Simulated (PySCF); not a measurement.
**C6H7B2F: density, localisation and related maps**

Input file:

```
{"job": {"kind": "nmr", "xc": "PBE0", "basis": "pcSseg-1"}, "charge": 0, "multiplicity": 1}
C      2.778453     0.842554     0.032026
C      1.945345    -0.108580    -0.381105
F      2.491143    -1.187257    -1.004905
C      0.500899    -0.152346    -0.204084
C     -0.194754    -1.270010    -0.551975
B     -1.681990    -1.441484    -0.176278
C     -2.445557    -0.209401     0.375235
C     -1.772954     0.914694     0.698399
B     -0.322472     1.107179     0.204857
H      3.838069     0.760052    -0.132883
H      2.411848     1.714821     0.535820
H      0.360085    -2.090764    -0.997384
H     -2.164782    -2.508953    -0.144211
H     -3.504350    -0.267336     0.612029
H     -2.310307     1.725041     1.183585
H      0.063725     2.180734    -0.060537
```

Command:

```sh
OMP_NUM_THREADS=1 python probes_run.py task.json out
```

Geometry: GFN2-xTB.

Theory: PBE0/pcSseg-1, SCF density, gas phase, non-relativistic in PySCF.

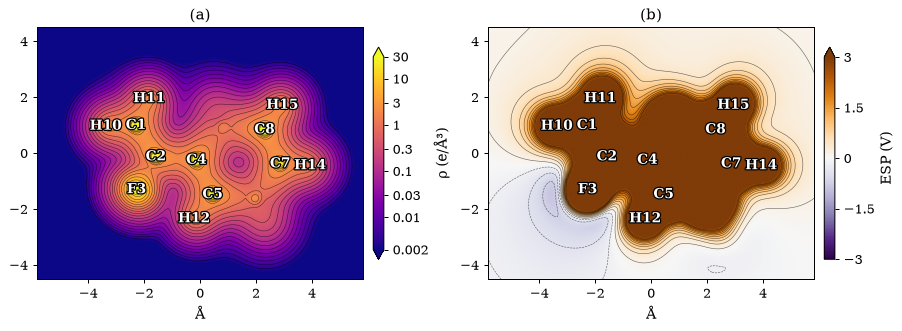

Figure 1. (a) electron density; (b) molecular electrostatic potential on the plane of atoms F3, C2 and C4.

Q: Describe what can be read from this map.

A: The section cuts through C, F and H sites.
C–C (1.33 Å): the density is about 2.3 e/Å³ at the midpoint.
C–F (1.36 Å): ρ is about 2.2 e/Å³ halfway, with its minimum of 1.7 e/Å³ about 0.5 Å from C.
C–H (1.07 Å): the density is about 2 e/Å³ at the midpoint.
C–C (1.46 Å): ρ at the midpoint is about 1.9 e/Å³.
In this plane, outside the dense part of the molecule, the potential is most negative (−0.9 V) near F3.

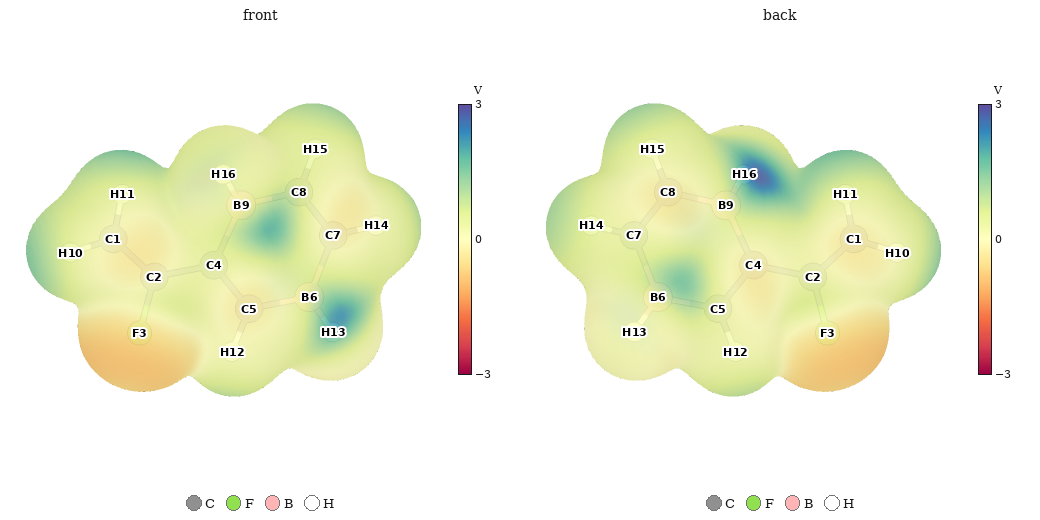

Figure 2. The electrostatic potential painted on the density surface at 0.004 e/bohr³, seen from the front and from behind; red is negative and blue positive.

Q: Which sites attract a positive test charge, and which a negative one?

A: A positive charge is drawn to the negative regions and a negative charge to the positive ones. The most negative region (about −0.9 V) lies over F3, the most positive (about +2.5 V) over B9.

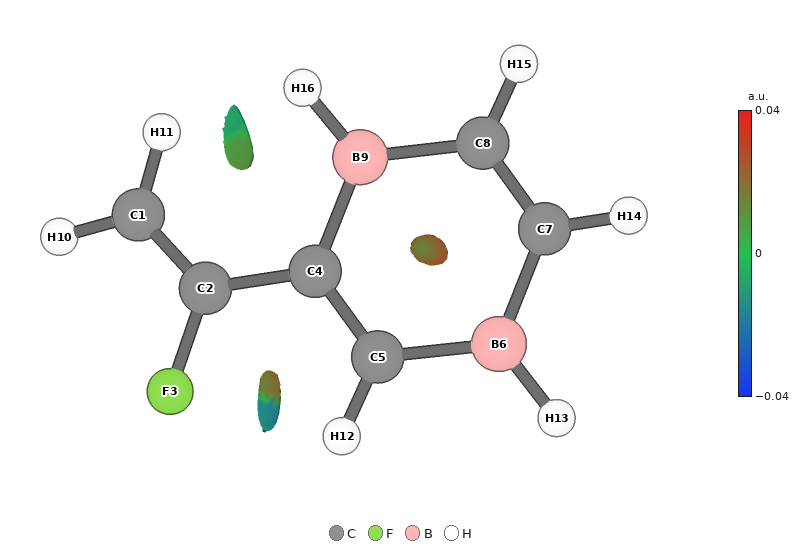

Figure 3. Non-covalent interaction (NCI) plot: the surface where the reduced density gradient is 0.5, for densities under 0.05 a.u., coloured by sign(λ₂)ρ; seen at a tilt.

Q: What holds or crowds the atoms apart from the covalent bonds?

A: Between H12 and C5 on one side and F3 and C2 on the other: a weak contact, attractive (blue-green) on one side and crowded (olive to red) on the other; between H11 and C1 on one side and B9 and H16 on the other: a weak contact, attractive (blue-green) on one side and crowded (olive to red) on the other; inside the ring or cage of C4, C5, B6, C7, C8 and B9: steric crowding (red).

Cost: the PBE0/pcSseg-1 NMR shielding run behind this (16 atoms in its input) took 60 s (wall time) on one thread of Arm Neoverse N1, with a peak memory of 0.83 GiB. The host was shared, so the time is rough.
